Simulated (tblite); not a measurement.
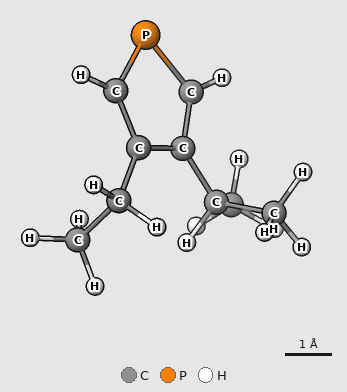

C$_{9}$H$_{14}$P (charge −1), before the relaxation. The picture is a ball-and-stick view, seen at a tilt.

All numbers below come from tblite 0.8.0, GFN2-xTB geometry optimisation, gas phase.

```xyz
24

C     2.2599   -1.1570   -0.6425
C     1.6025    0.0297   -1.3349
C     1.0064    0.9113   -0.2880
C     1.5672    2.1064    0.0825
P     0.6990    2.9912    1.3114
C    -0.4635    1.6943    1.2620
C    -0.1786    0.6778    0.3831
C    -1.0314   -0.5081    0.2149
C    -2.0896   -0.3626   -0.8406
C    -1.7054   -1.0037    1.4652
H     1.8375   -2.1244   -0.9667
H     3.3632   -1.1064   -0.7126
H     1.9791   -1.0620    0.4590
H     2.3725    0.5995   -1.9295
H     0.8569   -0.3215   -2.0426
H     2.4772    2.5760   -0.2315
H    -1.3105    1.8022    1.9447
H    -0.3583   -1.3391   -0.1551
H    -2.8386   -1.1918   -0.7043
H    -2.6668    0.5930   -0.7706
H    -1.6540   -0.4582   -1.8528
H    -1.1173   -1.7272    2.0539
H    -2.6725   -1.4426    1.1842
H    -1.9468   -0.1569    2.1182
```

> Predict the outcome.

The largest move after the best rigid fit is that of H21, 1.12 Å. Largest moves by element: H 1.12 Å, C 0.55 Å, P 0.29 Å. Among the contacts that change: C1–H13 1.141 → 1.088 Å, C7–C8 1.470 → 1.507 Å, C9–H19 1.126 → 1.093 Å, C2–H14 1.127 → 1.095 Å. Bond angles that change, for instance: P5–C4–H16 114.0° → 122.5°, C3–C4–H16 130.6° → 124.0°, P5–C6–H17 115.2° → 121.7°. Among other motions, torsion angles change about C1–C2 by about 55°, C8–C10 by about 35°, C7–C8 by about 25°. After 196 geometry steps the energy has fallen by 70.0 kJ/mol. The run took 1.9 s on 1 thread of Arm Neoverse V1 (shared host).

History of the run:

```tsv
step	E − E(0), kJ/mol
0	0.00
1	-23.64
2	-29.63
3	-34.97
4	-39.01
5	-40.90
6	-41.83
7	-42.68
8	-43.62
9	-44.53
10	-45.21
20	-51.19
30	-56.82
39	-58.69
49	-61.50
59	-63.84
69	-66.17
79	-67.95
88	-68.71
98	-68.83
108	-68.88
118	-68.94
127	-69.12
137	-69.38
147	-69.45
157	-69.58
167	-69.74
176	-69.80
186	-69.87
196	-69.96
```

Final geometry:

```xyz
24

C     2.3728   -1.2474   -0.3977
C     1.7119   -0.1419   -1.2261
C     1.0234    0.8723   -0.3568
C     1.6201    2.0672   -0.0032
P     0.6325    3.0549    1.0372
C    -0.5973    1.8231    0.9903
C    -0.2550    0.7279    0.2183
C    -1.1616   -0.4613    0.0286
C    -2.4831   -0.0478   -0.6262
C    -1.4357   -1.1591    1.3642
H     2.8911   -1.9679   -1.0351
H     3.0924   -0.8104    0.2921
H     1.6240   -1.7767    0.1880
H     2.4829    0.3618   -1.8191
H     1.0033   -0.5958   -1.9292
H     2.6028    2.3752   -0.3377
H    -1.5330    1.9337    1.5228
H    -0.6712   -1.1848   -0.6346
H    -3.1332   -0.9121   -0.7832
H    -3.0045    0.6691    0.0038
H    -2.2917    0.4242   -1.5883
H    -0.5002   -1.4730    1.8238
H    -2.0707   -2.0376    1.2275
H    -1.9318   -0.4739    2.0479
```

After the run, drawn alike:

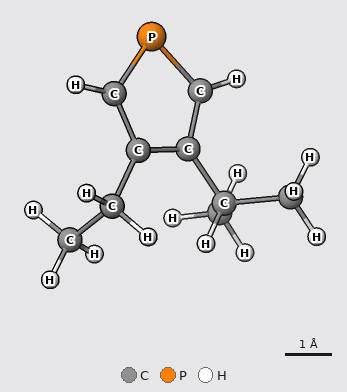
